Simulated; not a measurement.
## Single-point calculation of CoSi$_{2}$

CoSi$_{2}$ (Fm-3m, 3 atoms in the cell), computed with DFT, PBE, PAW with the program's default frozen-core files, scalar-relativistic, no spin polarisation.

Its volume is 0.90 times that of the source entry. It belongs to a series of runs on one base structure; here: volume scaled by 0.9, to set the pressure. Figures and captions count atoms from 1; the log counts them from 0 in places.

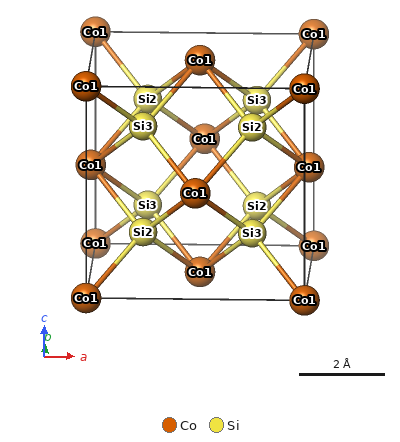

Fig. 1: The input geometry (ball-and-stick view of the cell 4 times as large as that of the calculation, set on its symmetry axes, seen at an oblique angle; atoms are numbered from 1 in the order of the input). An atom can appear more than once, as a periodic image.

**Summary**

```csv
quantity,value
outcome,converged
space group (tolerance 0.01 Å),Fm-3m (225)
electrons treated,25
free energy,−6398.9253 eV
Fermi energy,14.638 eV
pressure,23.97 GPa
largest force (length of the vector),under 0.001 eV/Å
hardware,"2 threads of Intel Xeon @ 2.50GHz (Skylake/Cascade Lake), 189 GiB of memory available, shared host"
wall time,3.5 s (CPU time 5 s)
peak memory,0.35 GiB
```

**Notes**

The run has no spin polarisation, so a magnetic state may lie lower. The cell is under a pressure of 24 GPa at this level, so it is not at its equilibrium volume.

**Input**
```yaml
crystal:
  lattice:
    - [0.0, 2.5872686109, 2.5872686109]
    - [2.5872686109, 0.0, 2.5872686109]
    - [2.5872686109, 2.5872686109, 0.0]
  atoms:
    - { symbol: Co, position: [0.0, 0.0, 0.0] }
    - { symbol: Si, position: [0.25, 0.25, 0.25] }
    - { symbol: Si, position: [0.75, 0.75, 0.75] }
kpoints:
  mp_grid: { grid: [11, 11, 11] }
scf:
  occupations: { method: fermi_dirac, width: 0.08 }
hamiltonian:
  xc: pbe
  pseudopotentials: { kind: paw }
output:
  forces: true
  stress: true
  eigenvalues: true
```

Command:
```bash
dft run input.yaml --threads 2 --pin off --max-ram 5120MiB --backend cpu --events-out ev --progress --plain --runs-dir out
```

**What the program printed**
```
Engine: dft, x86_64-unknown-linux-gnu
Pseudopotentials: kind: paw
Pseudopotential: Co, paw, valence charge 17, recommended cutoff 420 eV (normal), Co.paw
Pseudopotential: Si, paw, valence charge 4, recommended cutoff 420 eV (normal), Si.paw
Functional definition: PBE
  parameter kappa = 0.804
  parameter beta = 0.06672455060314922
  exchange = pbe_x(kappa = kappa, mu = beta*pi^2/3)
  correlation = pbe_c(beta = beta)
Crystal: 3 atoms, lattice volume = 34.638 Å³
Basis set: ecut = 420 eV, 645 PW (Γ), exchange–correlation on 50×50×50 points (8 copies of the dense FFT grid, shifted against one another)
Bands: 17, of which v1, the nominal top of the filled ones, is band 13 counted from 1 (12 counted from 0)
Symmetry: 48 space group operations
Space group: Fm-3m (ITA 225), of the structure as read, at distance tolerance 3.3e-5 Å
k-points: 56 of 1331
Non-local potential: Co, projectors of the file, l = 0: 3, l = 1: 2, l = 2: 3, l = 3: 1
Non-local potential: Si, projectors of the file, l = 0: 2, l = 1: 2, l = 2: 2
PAW form: soft (Blöchl's): semilocal exchange-correlation on the pseudo side does not see the compensation charge
PAW one-centre angular grid: Co, 590 points (default); XC on 64 Gauss nodes
PAW one-centre angular grid: Si, 110 points (default); XC on 64 Gauss nodes
Initial density: superposition of atomic densities (neutral atoms: chi_scale 0, normalization atom), corrected by the library's trained network
Initial wavefunctions: pseudopotential atomic-orbital guess
Functional: x = pbe(κ = 0.804, μ = 0.2195149727645171), c = pbe(β = 0.06672455060314922)
SCF iter   1: F=—  HF=-6398.928042 eV  |F-HF|=—  |Δ(HF+E_count)|=         —  Δρ=8.51e-3  dr2=2.47e-2  ethr=1.77e-3  ⟨swp⟩=5.2  Hψ=4885  notcnv=0
preconditioner: auto → Kerker (q_TF=auto, 2.584 Å⁻¹)  [metal: Δε(μ)=0.078 eV  Ē_g=8.928 eV  σ=0.080 eV  W_gap=0.24  n_scr=14 (ndim 8)  ℏωp=26.0 eV  f_vac=0.001  D(μ)=0.85/eV (n_scr^D=8)]
SCF iter   2: F=—  HF=-6398.925961 eV  |F-HF|=—  |Δ(HF+E_count)|=   2.08e-3  Δρ=4.10e-3  dr2=7.33e-3  ethr=9.88e-5  ⟨swp⟩=1.1  Hψ=1406  notcnv=0
SCF iter   3: F=—  HF=-6398.925200 eV  |F-HF|=—  |Δ(HF+E_count)|=   7.61e-4  Δρ=8.21e-4  dr2=2.43e-4  ethr=2.93e-5  ⟨swp⟩=1.4  Hψ=1082  notcnv=0  defer=1
SCF iter   4: F=—  HF=-6398.925285 eV  |F-HF|=—  |Δ(HF+E_count)|=   8.50e-5  Δρ=2.95e-4  dr2=3.62e-5  ethr=9.71e-7  ⟨swp⟩=2.6  Hψ=1582  notcnv=0  defer=1
SCF iter   5: F=—  HF=-6398.925269 eV  |F-HF|=—  |Δ(HF+E_count)|=   1.61e-5  Δρ=1.84e-4  dr2=9.46e-6  ethr=1.45e-7  ⟨swp⟩=2.5  Hψ=1436  notcnv=0  defer=1
SCF iter   6: F=—  HF=-6398.925271 eV  |F-HF|=—  |Δ(HF+E_count)|=   1.90e-6  Δρ=4.06e-5  dr2=6.00e-7  ethr=3.78e-8  ⟨swp⟩=2.2  Hψ=1203  notcnv=0  defer=1
SCF iter   7: F=—  HF=-6398.925271 eV  |F-HF|=—  |Δ(HF+E_count)|=   1.79e-8  Δρ=2.42e-5  dr2=1.49e-7  ethr=4.00e-10  ⟨swp⟩=5.2  Hψ=3801  notcnv=0
SCF iter   8: F=-6398.925271 eV  HF=-6398.925271 eV  |F-HF|=8.19e-12  |Δ(HF+E_count)|=   1.52e-8  Δρ=7.04e-7  dr2=1.71e-10  ethr=4.00e-10  ⟨swp⟩=4.7  Hψ=3613  notcnv=0
SCF 1 converged in 8 iterations: F = -6398.925271 eV  dr2 = 1.71e-10
  greatest PAW one-centre occupation: 1.000 electrons in one spin orbital (limit 2), on the Co atom at site 0 (counted from 0), in its partial waves of l = 0
```

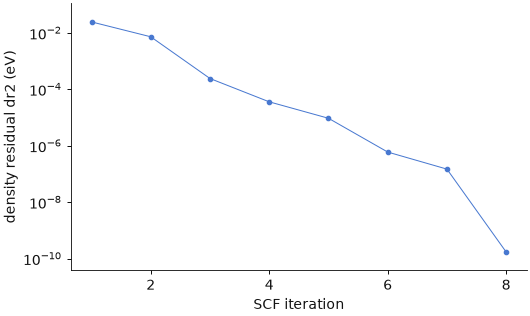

Fig. 2: Convergence of the self-consistent field: density residual dr2 against the SCF iteration. The residual falls at every step.

```
SCF converged after 8 iterations
Free energy (F): -6398.925271 eV
Harris-Foulkes:  -6398.925271 eV  (|F-HF|=8.19e-12)
Internal energy: -6398.906909 eV  (E = F + TS)
E sigma→0 (E₀):  -6398.916090 eV
Entropy (-TS):   -0.018361 eV (-6.120 meV/atom)
Fermi energy:    14.638230 eV
--- Per-component energies (eV) ---
  E_band       = -247.866788
  E_kinetic    = 556.815316
  E_local      = -3977.641904  (includes V_loc(G=0)·N_el)
  E_nonlocal   = 503.120690
  E_hartree    = 1739.166406
  E_xc         = -277.470662
  E_vxc        = -309.733174  (∫ρ·V_xc dr)
  E_paw        = -2543.104827  (= ΣΔE_a)
  E_vpaw       = -498.761080  (= ΣTr[D̂ρ^β])
  E_aug_tail   = 0.000135  (compensation charges beyond the density's cutoff)
  E_ewald      = -2399.792064
  E_smearing   = -0.018361  (= −TS)
  E_closure    = -0.000000  (closes the sum)
  Σ components = -6398.925271   (vs F -6398.925271, Δ=0.00e0)
--- Forces (eV/Å), atoms counted from 1 ---
  atom   1  Co    -0.00000000    -0.00000000     0.00000000
  atom   2  Si    -0.00000000     0.00000000    -0.00000000
  atom   3  Si    -0.00000000    -0.00000000     0.00000000
  max |Σ_I F_I| component: 1.02e-16 eV/Å
--- Stress (GPa, compression-positive) ---
       23.966384       0.000000       0.000000
        0.000000      23.966384      -0.000000
        0.000000      -0.000000      23.966384
  P = ⅓ Tr σ = 23.9664 GPa (239.664 kbar)
--- Band table (eV; the first three rows and the last of 56) ---
  k-point 0: bands = ["-80.2811", "-43.6162", "-43.6162", "-43.6162", "0.6713", "10.0633", "10.0633", "10.0633", "12.3585", "12.3585", "16.4734", "18.0813", "18.0813", "18.0813", "18.5014", "18.5014", "18.5014"]
  k-point 1: bands = ["-80.2812", "-43.6166", "-43.6163", "-43.6163", "0.8073", "9.7880", "10.1120", "10.1120", "12.3163", "12.3163", "16.1226", "16.9866", "17.4100", "17.4100", "19.2535", "19.2535", "20.0907"]
  k-point 2: bands = ["-80.2811", "-43.6174", "-43.6164", "-43.6164", "1.2121", "9.0290", "10.2413", "10.2413", "12.2333", "12.2333", "14.6082", "16.5760", "16.5760", "17.3433", "19.3130", "19.3130", "20.0512"]
  k-point 55: bands = ["-80.2811", "-43.6192", "-43.6189", "-43.6177", "6.0283", "6.0494", "7.8693", "8.5940", "11.8757", "12.0264", "12.4738", "12.9692", "13.8343", "18.1897", "19.1718", "20.6155", "21.9338"]
```
